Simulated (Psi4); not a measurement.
**Single-point calculation of CH₃AlF₂ (part 1 of 2)**

CH₃AlF₂, computed with CAM-B3LYP/def2-SVP, UKS (Psi4 1.11).

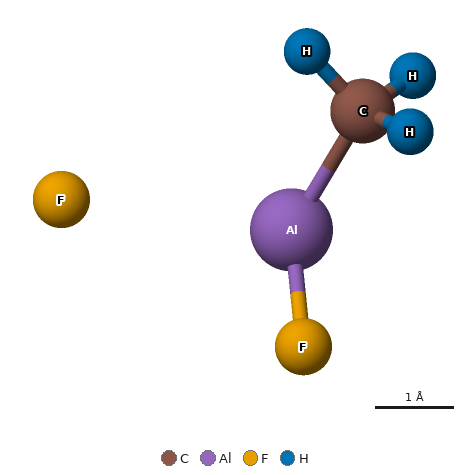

Fig. 1: The input geometry (ball-and-stick view, seen at a tilt). Sticks mark near contacts. Bond lengths as drawn: Al–C 1.93 Å, Al–F 1.64 Å and C–H 1.09 Å.

The input (ch3alf2.dat):
```
memory 1600 MB

molecule molecule1 {
  0 1
  C
  Al 1 r2
  F 2 r3 1 a3
  F 2 r4 1 a4 3 d4
  H 1 r5 2 a5 4 d5
  H 1 r6 5 a6 2 d6
  H 1 r7 5 a7 6 d7

  r2 = 1.925931
  r3 = 4.9321
  a3 = 121.49909
  r4 = 1.643845
  a4 = 122.40466
  d4 = -179.99932
  r5 = 1.091226
  a5 = 111.76309
  d5 = 0.13313
  r6 = 1.093347
  a6 = 108.40159
  d6 = -122.20062
  r7 = 1.093478
  a7 = 108.39117
  d7 = -115.62379
  units angstrom
  symmetry c1
}

set basis def2-SVP
set reference uks
set guess_mix true

set reference uhf
set stability_analysis follow
set max_attempts 5
energy("scf")
set reference uks
set stability_analysis none
set guess read
set guess_mix false

energy("cam-b3lyp")
print_variables()
```

Launch command:
```bash
psi4 ch3alf2.dat ch3alf2.out -n 1
```

Output:
```
Psi4 1.11 release

   => Loading Basis Set <=

    Name: DEF2-SVP
    Role: ORBITAL
    Keyword: BASIS

         ---------------------------------------------------------
                                   SCF
                              UHF Reference
                        1 Threads,   1525 MiB Core
         ---------------------------------------------------------

  ==> Geometry <==

    Molecular point group: c1
    Full point group: C1

    Geometry (in Angstrom), charge = 0, multiplicity = 1:

       Center              X                  Y                   Z               Mass
    ------------   -----------------  -----------------  -----------------  -----------------
         C            0.000010035084     0.669549267822    -2.370614156119    12.000000000000
         AL           0.000010035084     0.669549267822    -0.444683156119    26.981538530000
         F            0.000010035084    -3.535798215692     2.132265223826    18.998403162730
         F           -0.000006436519     2.057421862986     0.436245923517    18.998403162730
         H            0.002352810856     1.682995284652    -2.775207613124     1.007825032230
         H            0.876662497093     0.142003413939    -2.756079453278     1.007825032230
         H           -0.879471289903     0.146305178634    -2.755870380744     1.007825032230

  Running in c1 symmetry.

  Rotational constants: A =      0.19265  B =      0.03833  C =      0.03216 [cm^-1]
  Rotational constants: A =   5775.60784  B =   1149.23929  C =    964.19686 [MHz]
  Nuclear repulsion =  116.682308856671696

  Charge       = 0
  Multiplicity = 1
  Electrons    = 40
  Nalpha       = 20
  Nbeta        = 20

  ==> Algorithm <==

  SCF Algorithm Type is DF.
  DIIS enabled.
  MOM disabled.
  Fractional occupation disabled.
  Guess Type is SAD.
  Energy threshold   = 1.00e-06
  Density threshold  = 1.00e-06
  Integral threshold = 1.00e-12

  ==> Primary Basis <==

  Basis Set: DEF2-SVP
    Blend: DEF2-SVP
    Number of shells: 35
    Number of basis functions: 75
    Number of Cartesian functions: 79
    Spherical Harmonics?: true
    Max angular momentum: 2

   => Loading Basis Set <=

    Name: (DEF2-SVP AUX)
    Role: JKFIT
    Keyword: DF_BASIS_SCF

  ==> Integral Setup <==

  DFHelper Memory: AOs need 0.016 GiB; user supplied 1.118 GiB.
  SCF_SUBTYPE=INCORE selected. In-core MEM_DF algorithm will be used.
  Using in-core AOs.

  ==> MemDFJK: Density-Fitted J/K Matrices <==

    J tasked:                   Yes
    K tasked:                   Yes
    wK tasked:                   No
    Memory [MiB]:              1144
    Algorithm:                 Core
    Schwarz Cutoff:           1E-12
    Mask sparsity (%):      19.1644
    Fitting Condition:        1E-10

   => Auxiliary Basis Set <=

  Basis Set: (DEF2-SVP AUX)
    Blend: DEF2-UNIVERSAL-JKFIT
    Number of shells: 131
    Number of basis functions: 411
    Number of Cartesian functions: 490
    Spherical Harmonics?: true
    Max angular momentum: 4

  Minimum eigenvalue in the overlap matrix is 1.4077693273E-02.
  Reciprocal condition number of the overlap matrix is 2.6737583288E-03.
    Using symmetric orthogonalization.

  ==> Pre-Iterations <==

  SCF Guess: Superposition of Atomic Densities via on-the-fly atomic UHF (no occupation information).

   -------------------------
    Irrep   Nso     Nmo
   -------------------------
     A         75      75
   -------------------------
    Total      75      75
   -------------------------

  ==> Iterations <==

                           Total Energy        Delta E     RMS |[F,P]|

   @DF-UHF iter SAD:  -478.54101199363436   -4.78541e+02   0.00000e+00
  Mixing beta HOMO/LUMO orbitals (20,21)
   @DF-UHF iter   1:  -479.74660658397295   -1.20559e+00   9.32204e-03 DIIS/ADIIS
   @DF-UHF iter   2:  -478.05992316788888    1.68668e+00   2.43902e-02 DIIS/ADIIS
   @DF-UHF iter   3:  -478.88039689822961   -8.20474e-01   2.27385e-02 DIIS/ADIIS
   @DF-UHF iter   4:  -479.88418655239229   -1.00379e+00   5.58111e-03 DIIS/ADIIS
   @DF-UHF iter   5:  -479.94934889912827   -6.51623e-02   8.62102e-04 DIIS/ADIIS
   @DF-UHF iter   6:  -479.95478820553524   -5.43931e-03   3.14798e-04 DIIS/ADIIS
   @DF-UHF iter   7:  -479.95938723859138   -4.59903e-03   6.14431e-04 DIIS/ADIIS
   @DF-UHF iter   8:  -479.96107302130525   -1.68578e-03   5.38102e-04 DIIS/ADIIS
   @DF-UHF iter   9:  -479.96172460696727   -6.51586e-04   2.15808e-04 DIIS/ADIIS
   @DF-UHF iter  10:  -479.96201963546912   -2.95029e-04   6.71547e-05 DIIS
   @DF-UHF iter  11:  -479.96202863338613   -8.99792e-06   2.92079e-06 DIIS
   @DF-UHF iter  12:  -479.96202885536991   -2.21984e-07   3.11951e-06 DIIS
   @DF-UHF iter  13:  -479.96202889580508   -4.04352e-08   9.62152e-07 DIIS
  Energy and wave function converged.

    Negative totally symmetric eigenvalue detected: -0.197240
    Wavefunction unstable!
    Lowest UHF->UHF stability eigenvalues:
       A -0.197240

    Rotating orbitals by 0.5 * pi / 2 radians along unstable eigenvector.
    Running SCF again with the rotated orbitals.
   @DF-UHF iter  14:  -479.65118157421244   -4.79651e+02   9.54314e-03 DIIS/ADIIS
   @DF-UHF iter  15:  -479.66243777630814   -1.12562e-02   1.23085e-02 DIIS/ADIIS
   @DF-UHF iter  16:  -480.04733543476954   -3.84898e-01   1.45707e-03 DIIS/ADIIS
   @DF-UHF iter  17:  -480.09659533131151   -4.92599e-02   1.73170e-03 DIIS/ADIIS
   @DF-UHF iter  18:  -480.11213760280486   -1.55423e-02   7.25665e-04 DIIS/ADIIS
   @DF-UHF iter  19:  -480.11372817617547   -1.59057e-03   1.14293e-04 DIIS/ADIIS
   @DF-UHF iter  20:  -480.11379514658915   -6.69704e-05   3.28156e-05 DIIS
   @DF-UHF iter  21:  -480.11380465362640   -9.50704e-06   9.10884e-06 DIIS
   @DF-UHF iter  22:  -480.11380515780797   -5.04182e-07   4.49613e-06 DIIS
   @DF-UHF iter  23:  -480.11380538669761   -2.28890e-07   1.71195e-06 DIIS
   @DF-UHF iter  24:  -480.11380542006464   -3.33670e-08   9.18597e-07 DIIS
    Wavefunction stable under totally symmetric rotations.
    Lowest totally symmetric eigenvalue: 0.000124
    Lowest UHF->UHF stability eigenvalues:
       A 0.000124

    Stability analysis over.

  ==> Post-Iterations <==

   @Spin Contamination Metric:   1.006179478E+00
   @S^2 Expected:                0.000000000E+00
   @S^2 Observed:                1.006179478E+00
   @S   Expected:                0.000000000E+00
   @S   Observed:                0.000000000E+00

    Orbital Energies [Eh]
    ---------------------

    Alpha Occupied:

       1A    -58.467929     2A    -26.392389     3A    -26.232178
       4A    -11.207489     5A     -4.900578     6A     -3.220603
       7A     -3.219846     8A     -3.213159     9A     -1.631884
      10A     -1.497370    11A     -0.917975    12A     -0.833217
      13A     -0.723588    14A     -0.723561    15A     -0.658432
      16A     -0.611303    17A     -0.609657    18A     -0.552071
      19A     -0.551860    20A     -0.446459

    Alpha Virtual:

      21A      0.040274    22A      0.092352    23A      0.157277
      24A      0.181450    25A      0.252272    26A      0.257925
      27A      0.282164    28A      0.302517    29A      0.484257
      30A      0.529575    31A      0.562817    32A      0.566719
      33A      0.639923    34A      0.667510    35A      0.673435
      36A      0.737532    37A      0.787713    38A      0.889229
      39A      0.928326    40A      0.928473    41A      0.983923
      42A      1.065628    43A      1.117216    44A      1.276631
      45A      1.321749    46A      1.385595    47A      1.385734
      48A      1.480475    49A      1.494100    50A      1.595251
      51A      1.597480    52A      1.651372    53A      1.805912
      54A      2.025552    55A      2.028617    56A      2.058259
      57A      2.128282    58A      2.253219    59A      2.283670
      60A      2.563063    61A      2.747406    62A      2.754370
      63A      3.032684    64A      3.277472    65A      3.280527
      66A      3.312848    67A      3.335633    68A      3.335658
      69A      3.408470    70A      3.408470    71A      3.498002
      72A      3.498531    73A      3.570492    74A      3.593832
      75A      3.892445

    Beta Occupied:

       1A    -58.472443     2A    -26.342878     3A    -26.234411
       4A    -11.213163     5A     -4.909002     6A     -3.227033
       7A     -3.223873     8A     -3.222223     9A     -1.503657
      10A     -1.440557    11A     -0.930916    12A     -0.672745
      13A     -0.672717    14A     -0.669682    15A     -0.619238
      16A     -0.611161    17A     -0.557716    18A     -0.554589
      19A     -0.486527    20A     -0.301988

    Beta Virtual:

      21A      0.055960    22A      0.082129    23A      0.142070
      24A      0.153239    25A      0.248940    26A      0.249278
      27A      0.260335    28A      0.268297    29A      0.469831
      30A      0.508999    31A      0.534349    32A      0.536932
      33A      0.599021    34A      0.643890    35A      0.654890
      36A      0.731088    37A      0.777864    38A      0.885163
      39A      0.922169    40A      0.923682    41A      0.960258
      42A      1.054121    43A      1.110724    44A      1.329167
      45A      1.410151    46A      1.410281    47A      1.473871
      48A      1.489587    49A      1.543786    50A      1.592787
      51A      1.596404    52A      1.645850    53A      1.806124
      54A      2.023720    55A      2.028322    56A      2.054142
      57A      2.122151    58A      2.247331    59A      2.277097
      60A      2.556583    61A      2.742043    62A      2.749348
      63A      3.029620    64A      3.273868    65A      3.277322
      66A      3.424192    67A      3.424192    68A      3.466930
      69A      3.466955    70A      3.483103    71A      3.496648
      72A      3.497261    73A      3.568165    74A      3.589034
      75A      3.888069

    Final Occupation by Irrep:
              A
    DOCC [    20 ]
    SOCC [     0 ]
    NA   [    20 ]
    NB   [    20 ]

  @DF-UHF Final Energy:  -480.11380542006464

   => Energetics <=

    Nuclear Repulsion Energy =            116.6823088566716962
    One-Electron Energy =                -901.1142364962698821
    Two-Electron Energy =                 304.3181222195335067
    Total Energy =                       -480.1138054200646366

  UHF NO Occupations:
  HONO-2 :   18  A 1.9990455
  HONO-1 :   19  A 1.9980717
  HONO-0 :   20  A 1.0253516
  LUNO+0 :   21  A 0.9746484
  LUNO+1 :   22  A 0.0019283
  LUNO+2 :   23  A 0.0009545
  LUNO+3 :   24  A 0.0001260

Computation Completed

Properties will be evaluated at   0.000000,   0.000000,   0.000000 [a0]

Properties computed using the SCF density matrix

 Multipole Moments:

 ------------------------------------------------------------------------------------
     Multipole            Electronic (a.u.)      Nuclear  (a.u.)        Total (a.u.)
 ------------------------------------------------------------------------------------

 L = 1.  Multiply by 2.5417464519 to convert [e a0] to [Debye]
 Dipole X            :          0.0004039           -0.0004402           -0.0000362
 Dipole Y            :         -3.1649006            2.6217168           -0.5431838
 Dipole Z            :          9.2701028           -9.7795653           -0.5094625
 Magnitude           :                                                    0.7447151

 ------------------------------------------------------------------------------------

	total time  =          3 seconds =       0.05 minutes

   => Loading Basis Set <=

    Name: DEF2-SVP
    Role: ORBITAL
    Keyword: BASIS

         ---------------------------------------------------------
                                   SCF
                              UKS Reference
                        1 Threads,   1525 MiB Core
         ---------------------------------------------------------

  ==> Geometry <==

    Molecular point group: c1
    Full point group: C1

    Geometry (in Angstrom), charge = 0, multiplicity = 1:
```

The Psi4 run behind this (7 atoms in its input) took 11 s on one thread of AMD EPYC 7R43 (Zen 3). The host was shared with other jobs, which can slow a run.
